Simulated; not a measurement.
# Be4GeN: one candidate of a structure search

The task: take a trial cell of Be4GeN to zero force and stress.

Program: an electronic-structure code. Level of theory: DFT PBE, scalar-relativistic, plane waves, PAW. These are calculated values, not measurements.

## 1. The structure to begin with

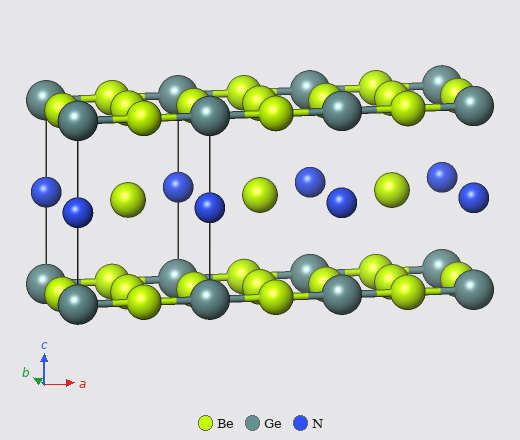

Start, viewed slightly off an axis; beryllium green, germanium teal, nitrogen blue. 3×1×1 cells are drawn. Atoms on the faces are drawn again on the opposite ones.

Structure file:

```cif
data_structure
_symmetry_space_group_name_H-M 'P4/mmm'
_symmetry_Int_Tables_number 123
_cell_length_a 3.5730
_cell_length_b 3.5730
_cell_length_c 4.8973
_cell_angle_alpha 90.000
_cell_angle_beta 90.000
_cell_angle_gamma 90.000
_cell_volume 62.52
loop_
_atom_site_label
_atom_site_type_symbol
_atom_site_symmetry_multiplicity
_atom_site_Wyckoff_symbol
_atom_site_fract_x
_atom_site_fract_y
_atom_site_fract_z
_atom_site_occupancy
Be1 Be 2 f 0.50000 0.00000 0.00000 1
Be2 Be 1 d 0.50000 0.50000 0.50000 1
Be3 Be 1 c 0.50000 0.50000 0.00000 1
Ge1 Ge 1 a 0.00000 0.00000 0.00000 1
N1 N 1 b 0.00000 0.00000 0.50000 1
```

A structure generator made this guess: random cell by space group and Wyckoff sites (P4/mmm, No. 123). The dimensions are guesses.

## 2. Probe: one point on a coarse mesh

input.yaml reads:

```yaml
crystal:
  lattice:
    - [3.57300615, 0.0, 0.0]
    - [0.0, 3.57300615, 0.0]
    - [0.0, 0.0, 4.89731732]
  atoms:
    - { symbol: Be, position: [0.5, 0.0, 0.0] }
    - { symbol: Be, position: [0.0, 0.5, 0.0] }
    - { symbol: Be, position: [0.5, 0.5, 0.5] }
    - { symbol: Be, position: [0.5, 0.5, 0.0] }
    - { symbol: Ge, position: [0.0, 0.0, 0.0] }
    - { symbol: "N", position: [0.0, 0.0, 0.5] }
basis:
  ecutwfc: 420
kpoints:
  mp_grid: { grid: [6, 6, 4] }
hamiltonian:
  xc: pbe
scf:
  occupations: { method: gaussian, width: 0.1 }
  lower_state_search: "off"
output:
  forces: true
  stress: true
  eigenvalues: true
```

Started as:

```console
dft run input.yaml --threads 1 --pin off --max-ram 2048MiB --backend cpu --events-out ev --progress --plain --runs-dir out
```

Log, cut to the lines that bear on the results:

```text
Warning: RAYON_NUM_THREADS=1 ignored (pool sized by the plan → 1); use --threads N
[...]
Pseudopotentials: kind: paw
Pseudopotential: Be, paw, valence charge 2, recommended cutoff 420 eV (normal), Be.paw
Pseudopotential: Ge, paw, valence charge 14, recommended cutoff 420 eV (normal), Ge.paw
Pseudopotential: N, paw, valence charge 5, recommended cutoff 420 eV (normal), N.paw
Functional definition: PBE
[...]
Crystal: 6 atoms, lattice volume = 62.521 Å³
Basis set: ecut = 420 eV, 1205 PW (Γ), exchange–correlation on 48×48×72 points (8 copies of the dense FFT grid, shifted against one another)
Bands: 20, of which v1, the nominal top of the filled ones, is band 14 counted from 1 (13 counted from 0)
Symmetry: 16 space group operations
[...]
  atom   1  Be    -0.00000000     0.00000000     0.00000000
  atom   2  Be     0.00000000     0.00000000     0.00000000
  atom   3  Be     0.00000000     0.00000000     0.00000000
  atom   4  Be     0.00000000     0.00000000     0.00000000
  atom   5  Ge     0.00000000     0.00000000     0.00000000
  atom   6  N      0.00000000    -0.00000000     0.00000000
[...]
--- Stress (GPa, compression-positive) ---
       57.257378       0.000000       0.000000
        0.000000      57.257378       0.000000
        0.000000       0.000000     -12.476688
  P = ⅓ Tr σ = 34.0127 GPa (340.127 kbar)
--- Band table (eV; the first three rows and the last of 30) ---
  k-point 0: bands = ["-18.1386", "-17.9300", "-17.8879", "-17.8467", "-17.8467", "-6.3069", "-3.0253", "1.3278", "1.7190", "1.7190", "6.1543", "7.0221", "7.0221", "7.9274", "10.7086", "10.7679", "10.7679", "11.2505", "12.7341", "12.9818"]
[...]
```

It took 2.6 s on 1 thread of Arm Neoverse V1, shared host; peak memory 0.32 GiB.

Read-out: pressure 34.0 GPa, largest force 0.00 eV/Å, gap on this mesh none (metal). A guess like this is first relaxed loosely on the coarse mesh.

## 3. Coarse relaxation

input.yaml, as its differences from that of step 2:

```diff
@@ -25 +25,6 @@
   eigenvalues: true
+relax:
+  adjacent_minimum: "off"
+  f_tol: 0.04
+  max_steps: 70
+  cell: { stress_tol: 0.4 }
```

Started as:

```console
dft run input.yaml --threads 1 --pin off --max-ram 2048MiB --backend cpu --events-out ev --progress --plain --runs-dir out
```

Log:

```text
Warning: RAYON_NUM_THREADS=1 ignored (pool sized by the plan → 1); use --threads N
Engine: dft, aarch64-unknown-linux-gnu
Pseudopotentials: kind: paw
Pseudopotential: Be, paw, valence charge 2, recommended cutoff 420 eV (normal), Be.paw
Pseudopotential: Ge, paw, valence charge 14, recommended cutoff 420 eV (normal), Ge.paw
Pseudopotential: N, paw, valence charge 5, recommended cutoff 420 eV (normal), N.paw
Functional definition: PBE
  parameter kappa = 0.804
  parameter beta = 0.06672455060314922
  exchange = pbe_x(kappa = kappa, mu = beta*pi^2/3)
  correlation = pbe_c(beta = beta)
Crystal: 6 atoms, lattice volume = 62.521 Å³
Basis set: ecut = 420 eV, 1205 PW (Γ), exchange–correlation on 48×48×72 points (8 copies of the dense FFT grid, shifted against one another)
Bands: 20, of which v1, the nominal top of the filled ones, is band 14 counted from 1 (13 counted from 0)
Symmetry: 16 space group operations
Space group: P4/mmm (ITA 123), of the structure as read, at distance tolerance 4.0e-5 Å
k-points: 30 of 144
Non-local potential: Be, projectors of the file, l = 0: 2, l = 1: 2, l = 2: 1
Non-local potential: Ge, projectors of the file, l = 0: 2, l = 1: 2, l = 2: 3, l = 3: 1
Non-local potential: N, projectors of the file, l = 0: 2, l = 1: 2, l = 2: 1
PAW form: soft (Blöchl's): semilocal exchange-correlation on the pseudo side does not see the compensation charge
PAW one-centre angular grid: Be, 110 points (default); XC on 64 Gauss nodes
PAW one-centre angular grid: Ge, 590 points (default); XC on 64 Gauss nodes
PAW one-centre angular grid: N, 110 points (default); XC on 64 Gauss nodes
Initial density: superposition of atomic densities (neutral atoms: chi_scale 0, normalization atom), corrected by the library's trained network
Initial wavefunctions: pseudopotential atomic-orbital guess
Functional: x = pbe(κ = 0.804, μ = 0.2195149727645171), c = pbe(β = 0.06672455060314922)
SCF iter   1: F=—  HF=-5037.373406 eV  |F-HF|=—  |Δ(HF+E_count)|=         —  Δρ=8.37e-3  dr2=1.02e-1  ethr=1.77e-3  ⟨swp⟩=6.5  Hψ=3283  notcnv=0
preconditioner: auto → Kerker (q_TF=auto, 2.372 Å⁻¹)  [metal: Δε(μ)=0.014 eV  Ē_g=9.089 eV  σ=0.100 eV  W_gap=0.08  n_scr=14 (ndim 8)  ℏωp=19.4 eV  f_vac=0.000  D(μ)=3.51/eV (n_scr^D=36)]
SCF iter   2: F=—  HF=-5037.358467 eV  |F-HF|=—  |Δ(HF+E_count)|=   1.49e-2  Δρ=4.97e-3  dr2=4.25e-2  ethr=3.79e-4  ⟨swp⟩=1.0  Hψ=840  notcnv=0  defer=1
SCF iter   3: F=—  HF=-5037.347076 eV  |F-HF|=—  |Δ(HF+E_count)|=   1.14e-2  Δρ=1.67e-3  dr2=3.93e-3  ethr=1.58e-4  ⟨swp⟩=2.6  Hψ=887  notcnv=0  defer=1
SCF iter   4: F=—  HF=-5037.345459 eV  |F-HF|=—  |Δ(HF+E_count)|=   1.62e-3  Δρ=7.19e-4  dr2=4.93e-4  ethr=1.46e-5  ⟨swp⟩=2.1  Hψ=913  notcnv=0  defer=1
SCF iter   5: F=—  HF=-5037.345378 eV  |F-HF|=—  |Δ(HF+E_count)|=   8.15e-5  Δρ=1.73e-4  dr2=2.87e-5  ethr=1.83e-6  ⟨swp⟩=3.0  Hψ=991  notcnv=0  defer=1
SCF iter   6: F=—  HF=-5037.345694 eV  |F-HF|=—  |Δ(HF+E_count)|=   3.16e-4  Δρ=6.62e-5  dr2=2.71e-6  ethr=1.06e-7  ⟨swp⟩=2.0  Hψ=981  notcnv=0  defer=23
SCF iter   7: F=—  HF=-5037.345694 eV  |F-HF|=—  |Δ(HF+E_count)|=   4.04e-7  Δρ=1.35e-5  dr2=1.15e-7  ethr=1.00e-8  ⟨swp⟩=2.8  Hψ=971  notcnv=0  defer=23
SCF iter   8: F=-5037.345694 eV  HF=-5037.345694 eV  |F-HF|=5.31e-9  |Δ(HF+E_count)|=   3.71e-8  Δρ=2.95e-6  dr2=1.00e-8  ethr=3.70e-10  ⟨swp⟩=8.1  Hψ=2408  notcnv=0
SCF 1 converged in 8 iterations: F = -5037.345694 eV  dr2 = 1.00e-8
relax step   1: F+E_penalty+E_count = -5037.34569413 eV  Δ(F+E_penalty+E_count) = +0.000e0 eV  max|allowed force component| = 1.676e-30 eV/Å  Δτ_max = 0.0000 Å  P = +34.013 GPa  Ω = 62.521 Å³  (8 SCF iters, dr2 threshold 1.00e-7 eV, accepted)
Crystal: 6 atoms, lattice volume = 64.886 Å³
Basis set: ecut = 420 eV, 1239 PW (Γ), exchange–correlation on 48×48×72 points (8 copies of the dense FFT grid, shifted against one another)
Initial density: handed on by an earlier stage of this run
Initial wavefunctions: those handed on with the density
iter 1 solved again at ethr=9.65e-4 eV; its pass at ethr=3.10e-3 eV (dr2=2.61e-1 eV) is discarded
SCF iter   1: F=—  HF=-5039.351393 eV  |F-HF|=—  |Δ(HF+E_count)|=         —  Δρ=1.54e-2  dr2=2.64e-1  ethr=9.65e-4  ⟨swp⟩=1.0  Hψ=3614  notcnv=0
preconditioner: auto → Kerker (q_TF=auto, 2.357 Å⁻¹)  [metal: Δε(μ)=0.036 eV  Ē_g=8.788 eV  σ=0.100 eV  W_gap=0.20  n_scr=14 (ndim 8)  ℏωp=19.0 eV  f_vac=0.000  D(μ)=3.24/eV (n_scr^D=28)]
SCF iter   2: F=—  HF=-5039.306614 eV  |F-HF|=—  |Δ(HF+E_count)|=   4.48e-2  Δρ=8.76e-3  dr2=9.35e-2  ethr=9.65e-4  ⟨swp⟩=1.3  Hψ=614  notcnv=0
SCF iter   3: F=—  HF=-5039.280922 eV  |F-HF|=—  |Δ(HF+E_count)|=   2.57e-2  Δρ=1.21e-3  dr2=1.46e-3  ethr=3.46e-4  ⟨swp⟩=2.3  Hψ=908  notcnv=0
SCF iter   4: F=—  HF=-5039.280628 eV  |F-HF|=—  |Δ(HF+E_count)|=   2.94e-4  Δρ=5.65e-4  dr2=1.96e-4  ethr=5.42e-6  ⟨swp⟩=2.1  Hψ=1102  notcnv=0  defer=2
SCF iter   5: F=—  HF=-5039.280869 eV  |F-HF|=—  |Δ(HF+E_count)|=   2.41e-4  Δρ=1.62e-4  dr2=1.99e-5  ethr=7.24e-7  ⟨swp⟩=2.0  Hψ=927  notcnv=0  defer=2
SCF iter   6: F=—  HF=-5039.280866 eV  |F-HF|=—  |Δ(HF+E_count)|=   2.44e-6  Δρ=4.48e-5  dr2=3.13e-6  ethr=7.38e-8  ⟨swp⟩=2.6  Hψ=989  notcnv=0  defer=2
SCF iter   7: F=-5039.280866 eV  HF=-5039.280866 eV  |F-HF|=9.44e-9  |Δ(HF+E_count)|=   7.16e-7  Δρ=9.91e-6  dr2=8.77e-8  ethr=2.22e-9  ⟨swp⟩=7.2  Hψ=2764  notcnv=0
SCF 2 converged in 7 iterations: F = -5039.280866 eV  dr2 = 8.77e-8
relax step   2: F+E_penalty+E_count = -5039.28086569 eV  Δ(F+E_penalty+E_count) = -1.935e0 eV  max|allowed force component| = 1.750e-29 eV/Å  Δτ_max = 0.0000 Å  P = +21.511 GPa  Ω = 64.886 Å³  energy of the carried Pulay correction = -2.447e-3 eV  (7 SCF iters, dr2 threshold 6.00e-7 eV, accepted)
Crystal: 6 atoms, lattice volume = 67.411 Å³
Basis set: ecut = 420 eV, 1319 PW (Γ), exchange–correlation on 48×48×72 points (8 copies of the dense FFT grid, shifted against one another)
iter 1 solved again at ethr=9.41e-4 eV; its pass at ethr=3.10e-3 eV (dr2=2.54e-1 eV) is discarded
SCF iter   1: F=—  HF=-5040.776693 eV  |F-HF|=—  |Δ(HF+E_count)|=         —  Δρ=1.42e-2  dr2=2.57e-1  ethr=9.41e-4  ⟨swp⟩=1.0  Hψ=3687  notcnv=0
preconditioner: auto → Kerker (q_TF=auto, 2.342 Å⁻¹)  [metal: Δε(μ)=0.073 eV  Ē_g=8.535 eV  σ=0.100 eV  W_gap=0.37  n_scr=18 (ndim 8)  ℏωp=18.6 eV  f_vac=0.000  D(μ)=3.55/eV (n_scr^D=28)]
SCF iter   2: F=—  HF=-5040.734896 eV  |F-HF|=—  |Δ(HF+E_count)|=   4.18e-2  Δρ=7.96e-3  dr2=8.37e-2  ethr=9.41e-4  ⟨swp⟩=1.3  Hψ=609  notcnv=0
SCF iter   3: F=—  HF=-5040.712776 eV  |F-HF|=—  |Δ(HF+E_count)|=   2.21e-2  Δρ=1.12e-3  dr2=2.02e-3  ethr=3.10e-4  ⟨swp⟩=2.1  Hψ=888  notcnv=0
SCF iter   4: F=—  HF=-5040.712231 eV  |F-HF|=—  |Δ(HF+E_count)|=   5.44e-4  Δρ=5.03e-4  dr2=2.78e-4  ethr=7.49e-6  ⟨swp⟩=2.1  Hψ=973  notcnv=0
SCF iter   5: F=—  HF=-5040.712501 eV  |F-HF|=—  |Δ(HF+E_count)|=   2.70e-4  Δρ=1.89e-4  dr2=3.32e-5  ethr=1.03e-6  ⟨swp⟩=2.1  Hψ=930  notcnv=0
SCF iter   6: F=—  HF=-5040.712492 eV  |F-HF|=—  |Δ(HF+E_count)|=   9.69e-6  Δρ=5.53e-5  dr2=3.01e-6  ethr=1.23e-7  ⟨swp⟩=2.0  Hψ=945  notcnv=0
SCF iter   7: F=-5040.712491 eV  HF=-5040.712491 eV  |F-HF|=4.62e-8  |Δ(HF+E_count)|=   3.91e-7  Δρ=1.07e-5  dr2=1.56e-7  ethr=2.22e-9  ⟨swp⟩=6.8  Hψ=2680  notcnv=0
the search or the solves at the SCF's close seem to have found levels that the self-consistency loop had missed (the run counts 1). By its estimate they hold under 1e-12 electrons; where the run keeps them, the occupations were computed again with them
SCF 3 converged in 7 iterations: F = -5040.712491 eV  dr2 = 1.56e-7
relax step   3: F+E_penalty+E_count = -5040.71249130 eV  Δ(F+E_penalty+E_count) = -1.432e0 eV  max|allowed force component| = 1.775e-30 eV/Å  Δτ_max = 0.0000 Å  P = +12.185 GPa  Ω = 67.411 Å³  energy of the carried Pulay correction = -4.963e-3 eV  (7 SCF iters, dr2 threshold 6.00e-7 eV, accepted)
[... from here on, the SCF cycles and remarks between the steps are left out ...]
relax step   4: F+E_penalty+E_count = -5041.51739562 eV  Δ(F+E_penalty+E_count) = -8.049e-1 eV  max|allowed force component| = 1.972e-31 eV/Å  Δτ_max = 0.0000 Å  P = +7.120 GPa  Ω = 69.126 Å³  energy of the carried Pulay correction = -6.662e-3 eV  (7 SCF iters, dr2 threshold 6.00e-7 eV, accepted)
relax step   5: F+E_penalty+E_count = -5041.89573135 eV  Δ(F+E_penalty+E_count) = -3.783e-1 eV  max|allowed force component| = 1.210e-28 eV/Å  Δτ_max = 0.0000 Å  P = +3.447 GPa  Ω = 71.587 Å³  energy of the carried Pulay correction = -8.965e-3 eV  (8 SCF iters, dr2 threshold 6.00e-7 eV, accepted)
relax step   6: F+E_penalty+E_count = -5041.90829575 eV  Δ(F+E_penalty+E_count) = -1.256e-2 eV  max|allowed force component| = 1.504e-30 eV/Å  Δτ_max = 0.0000 Å  P = -2.863 GPa  Ω = 76.241 Å³  energy of the carried Pulay correction = -1.292e-2 eV  (8 SCF iters, dr2 threshold 6.00e-7 eV, accepted)
relax step   7: F+E_penalty+E_count = -5041.92977512 eV  Δ(F+E_penalty+E_count) = -2.148e-2 eV  max|allowed force component| = 9.861e-31 eV/Å  Δτ_max = 0.0000 Å  P = +0.267 GPa  Ω = 73.906 Å³  energy of the carried Pulay correction = -1.098e-2 eV  (7 SCF iters, dr2 threshold 6.00e-7 eV, accepted)
relax step   8: F+E_penalty+E_count = -5041.93080525 eV  Δ(F+E_penalty+E_count) = -1.030e-3 eV  max|allowed force component| = 1.578e-30 eV/Å  Δτ_max = 0.0000 Å  P = -0.002 GPa  Ω = 74.059 Å³  energy of the carried Pulay correction = -1.110e-2 eV  (6 SCF iters, dr2 threshold 6.00e-7 eV, accepted)
relax step   9: F+E_penalty+E_count = -5042.13989835 eV  Δ(F+E_penalty+E_count) = -2.091e-1 eV  max|allowed force component| = 9.532e-31 eV/Å  Δτ_max = 0.0000 Å  P = +2.863 GPa  Ω = 74.059 Å³  stress off target by 4.21e0 GPa  SCF on the basis re-selected at this cell (its energy is not comparable with the rows above)  (7 SCF iters)
relax step  10: F+E_penalty+E_count = -5042.18055085 eV  Δ(F+E_penalty+E_count) = -4.065e-2 eV  max|allowed force component| = 5.031e-29 eV/Å  Δτ_max = 0.0000 Å  P = +0.875 GPa  Ω = 76.285 Å³  energy of the carried Pulay correction = -2.350e-3 eV  (7 SCF iters, dr2 threshold 6.00e-7 eV, accepted)
relax step  11: F+E_penalty+E_count = -5042.18360220 eV  Δ(F+E_penalty+E_count) = -3.051e-3 eV  max|allowed force component| = 3.205e-31 eV/Å  Δτ_max = 0.0000 Å  P = +0.075 GPa  Ω = 77.256 Å³  energy of the carried Pulay correction = -3.538e-3 eV  (6 SCF iters, dr2 threshold 6.00e-7 eV, accepted)
iter 1 solved again at ethr=6.26e-6 eV; its pass at ethr=3.10e-3 eV (dr2=1.69e-3 eV) is discarded
SCF iter   1: F=—  HF=-5042.184362 eV  |F-HF|=—  |Δ(HF+E_count)|=         —  Δρ=7.35e-4  dr2=1.88e-5  ethr=6.26e-6  ⟨swp⟩=2.0  Hψ=4228  notcnv=0
eigensolver tolerance schedule: the retry pair's looser diagonalisation over-reported the residual by 88.69 of it (diagonalisation noise at 0.22 of the residual, at the tolerance the schedule requests for it); recorded, not acted on — ethr = c·dr2/N_el stays at c = 1.0e-1
preconditioner: auto → Kerker (q_TF=auto, 2.290 Å⁻¹)  [metal: Δε(μ)=0.051 eV  Ē_g=7.953 eV  σ=0.100 eV  W_gap=0.27  n_scr=18 (ndim 8)  ℏωp=17.4 eV  f_vac=0.000  D(μ)=4.08/eV (n_scr^D=30)]
SCF iter   2: F=—  HF=-5042.186825 eV  |F-HF|=—  |Δ(HF+E_count)|=   2.46e-3  Δρ=3.70e-4  dr2=2.96e-6  ethr=6.97e-8  ⟨swp⟩=2.3  Hψ=847  notcnv=0
SCF iter   3: F=—  HF=-5042.187519 eV  |F-HF|=—  |Δ(HF+E_count)|=   6.94e-4  Δρ=4.36e-5  dr2=9.32e-8  ethr=1.09e-8  ⟨swp⟩=2.0  Hψ=848  notcnv=0
SCF iter   4: F=—  HF=-5042.187528 eV  |F-HF|=—  |Δ(HF+E_count)|=   9.31e-6  Δρ=4.36e-6  dr2=1.78e-8  ethr=3.45e-10  ⟨swp⟩=2.0  Hψ=1000  notcnv=0
SCF iter   5: F=—  HF=-5042.187528 eV  |F-HF|=—  |Δ(HF+E_count)|=   8.21e-9  Δρ=2.39e-6  dr2=7.71e-9  ethr=6.59e-11  ⟨swp⟩=2.0  Hψ=786  notcnv=0
SCF iter   6: F=-5042.187528 eV  HF=-5042.187528 eV  |F-HF|=1.86e-10  |Δ(HF+E_count)|=   4.90e-9  Δρ=4.88e-7  dr2=6.95e-11  ethr=1.42e-11  ⟨swp⟩=4.0  Hψ=1772  notcnv=0
SCF 12 converged in 6 iterations: F = -5042.187528 eV  dr2 = 6.95e-11
relax step  12: F+E_penalty+E_count = -5042.18752848 eV  Δ(F+E_penalty+E_count) = -3.926e-3 eV  max|allowed force component| = 5.916e-31 eV/Å  Δτ_max = 0.0000 Å  P = +0.084 GPa  Ω = 77.256 Å³  stress off target by 1.19e-1 GPa  SCF on the basis re-selected at this cell (its energy is not comparable with the rows above)  (6 SCF iters)
basis re-selected at this cell: Δ(F+E_penalty+E_count) = -3.926e-3 eV, ΔP = +0.009 GPa vs the last step (what re-selecting the basis moved, of the pressure what is left beyond the Pulay correction that the steps carried, after the strain that the cell walked since its last selection, with what the two solves' SCF thresholds leave and, on support functions, any second-order correction that the steps lacked; it is no measure of the basis error at this ecutwfc). This SCF's stress stands 1.19e-1 GPa from its target on what of the cell is left free (relax.cell.stress_tol is 4.00e-1 GPa) and its largest allowed force component is 5.92e-31 eV/Å (relax.f_tol is 4.00e-2 eV/Å): within both
SCF converged after 6 iterations
Free energy (F): -5042.187528 eV
Harris-Foulkes:  -5042.187528 eV  (|F-HF|=1.86e-10)
Internal energy: -5042.167142 eV  (E = F + TS)
E sigma→0 (E₀):  -5042.177335 eV
Entropy (-TS):   -0.020387 eV (-3.398 meV/atom)
Fermi energy:    5.559998 eV
--- Per-component energies (eV) ---
  E_band       = -178.768726
  E_kinetic    = 307.299685
  E_local      = -3284.904939  (includes V_loc(G=0)·N_el)
  E_nonlocal   = 486.666348
  E_hartree    = 1432.047050
  E_xc         = -207.159661
  E_vxc        = -214.281420  (∫ρ·V_xc dr)
  E_paw        = -2385.111790  (= ΣΔE_a)
  E_vpaw       = -337.643058  (= ΣTr[D̂ρ^β])
  E_aug_tail   = 0.000457  (compensation charges beyond the density's cutoff)
  E_ewald      = -1391.004292
  E_smearing   = -0.020387  (= −TS)
  E_closure    = -0.000000  (closes the sum)
  Σ components = -5042.187528   (vs F -5042.187528, Δ=0.00e0)
--- Forces (eV/Å), atoms counted from 1 ---
  atom   1  Be     0.00000000     0.00000000     0.00000000
  atom   2  Be     0.00000000    -0.00000000     0.00000000
  atom   3  Be    -0.00000000    -0.00000000     0.00000000
  atom   4  Be    -0.00000000     0.00000000     0.00000000
  atom   5  Ge    -0.00000000    -0.00000000     0.00000000
  atom   6  N      0.00000000     0.00000000     0.00000000
  max |Σ_I F_I| component: 5.92e-31 eV/Å
--- Stress (GPa, compression-positive) ---
        0.119329       0.000000       0.000000
        0.000000       0.119329       0.000000
        0.000000       0.000000       0.014353
  P = ⅓ Tr σ = 0.0843 GPa (0.843 kbar)
--- Band table (eV; the first three rows and the last of 30) ---
  k-point 0: bands = ["-19.0970", "-19.0486", "-19.0258", "-18.9496", "-18.9496", "-8.9130", "-1.8750", "0.1674", "0.8492", "0.8492", "2.5630", "5.0329", "5.5140", "5.5140", "5.6549", "7.3829", "7.3829", "10.8598", "10.9611", "11.8497"]
  k-point 1: bands = ["-19.0969", "-19.0331", "-19.0257", "-18.9520", "-18.9520", "-8.5854", "-3.7470", "0.8786", "1.3032", "1.3032", "3.8580", "4.9013", "5.0167", "5.0167", "6.0399", "7.1188", "7.1188", "9.5416", "11.0149", "11.0149"]
  k-point 2: bands = ["-19.0968", "-19.0256", "-19.0175", "-18.9543", "-18.9543", "-8.0991", "-5.1132", "2.0759", "2.0802", "2.0802", "2.1530", "3.8923", "3.8923", "6.7526", "7.5577", "7.5768", "7.5768", "8.1793", "9.6098", "9.6098"]
  k-point 29: bands = ["-19.1006", "-19.0278", "-19.0186", "-18.9552", "-18.9552", "-7.9818", "-4.5987", "0.9351", "0.9351", "1.1618", "2.5858", "2.5858", "3.2881", "6.3327", "8.0874", "8.0874", "10.7005", "11.3921", "11.3921", "11.7691"]
--- Relaxed structure (10 steps of the walk, 10 accepted, 2 SCFs on fresh bases) ---
  F+E_penalty+E_count = -5042.18752848 eV   max|allowed force component| = 5.916e-31 eV/Å   (the final SCF, on the basis selected at the relaxed cell)
  cell:  # Å, volume = 77.2559 Å³
    - [4.419152004837925, -6.501749899654166e-34, 0.0]
    - [7.368649886274723e-34, 4.419152004837925, 0.0]
    - [0.0, 0.0, 3.955976778730771]
  atoms:
    - { symbol: Be, position: [0.5, -1.1664998495917965e-35, 0.0] }
    - { symbol: Be, position: [5.540024386732941e-35, 0.5, 0.0] }
    - { symbol: Be, position: [0.5, 0.5, 0.5] }
    - { symbol: Be, position: [0.5, 0.5, 0.0] }
    - { symbol: Ge, position: [-1.837908957342176e-34, -1.3277064660155928e-35, 0.0] }
    - { symbol: N, position: [1.2504150216241008e-34, -6.389594221722846e-35, 0.5] }
```

Wall time 34 s (1 thread of Arm Neoverse V1, shared host); peak memory 0.35 GiB.

The steps of the relaxation:

| step | energy from step 1 (eV/cell) | largest force component (eV/Å) | pressure (GPa) | volume (Å³) |
| --- | --- | --- | --- | --- |
| 1 | 0.0000 | 0.0000 | 34.01 | 62.52 |
| 2 | -1.9352 | 0.0000 | 21.51 | 64.89 |
| 3 | -3.3668 | 0.0000 | 12.18 | 67.41 |
| 4 | -4.1717 | 0.0000 | 7.12 | 69.13 |
| 5 | -4.5500 | 0.0000 | 3.45 | 71.59 |
| 6 | -4.5626 | 0.0000 | -2.86 | 76.24 |
| 7 | -4.5841 | 0.0000 | 0.27 | 73.91 |
| 8 | -4.5851 | 0.0000 | 0.00 | 74.06 |
| 9 | -4.7942 | 0.0000 | 2.86 | 74.06 |
| 10 | -4.8349 | 0.0000 | 0.87 | 76.28 |
| 11 | -4.8379 | 0.0000 | 0.08 | 77.26 |
| 12 | -4.8418 | 0.0000 | 0.08 | 77.26 |

Step 1 is the start. Steps 9, 12 each repeat the geometry before them on a plane-wave basis chosen anew, so the energy can jump there without any move.

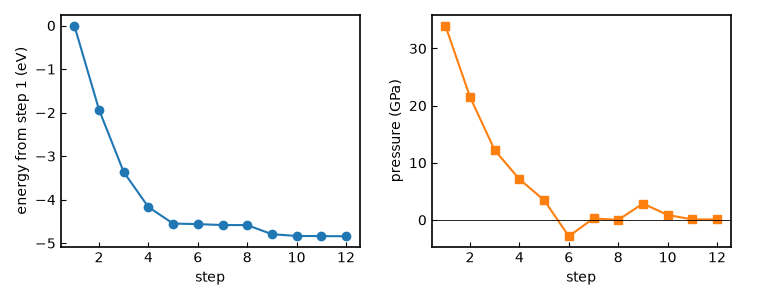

Energy and pressure along the relaxation.

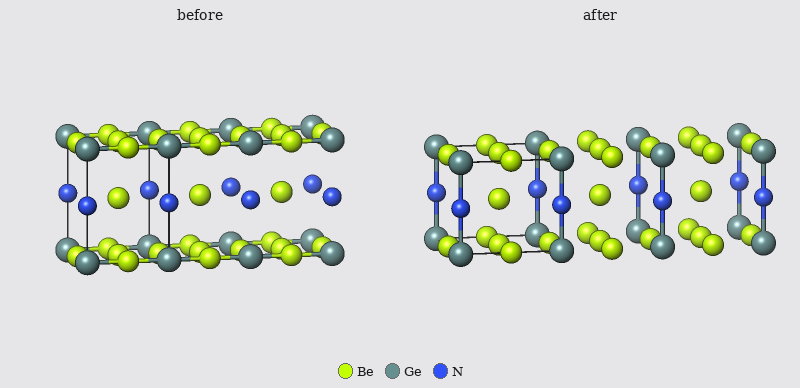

Before and after, at one scale.

|  | before | after | change |
| --- | --- | --- | --- |
| a (Å) | 3.573 | 4.419 | +23.7 % |
| b (Å) | 3.573 | 4.419 | +23.7 % |
| c (Å) | 4.897 | 3.956 | -19.2 % |
| volume (Å³/atom) | 10.42 | 12.88 | +23.6 % |
| shortest distance (Å) | 1.787 | 1.978 | +10.7 % |
| space group (0.01 Å) | P4/mmm | P4/mmm | same |

The run keeps the 16 symmetry operations of the start, so it could not have lowered the symmetry.

(Part 1 of 2 ends here.)
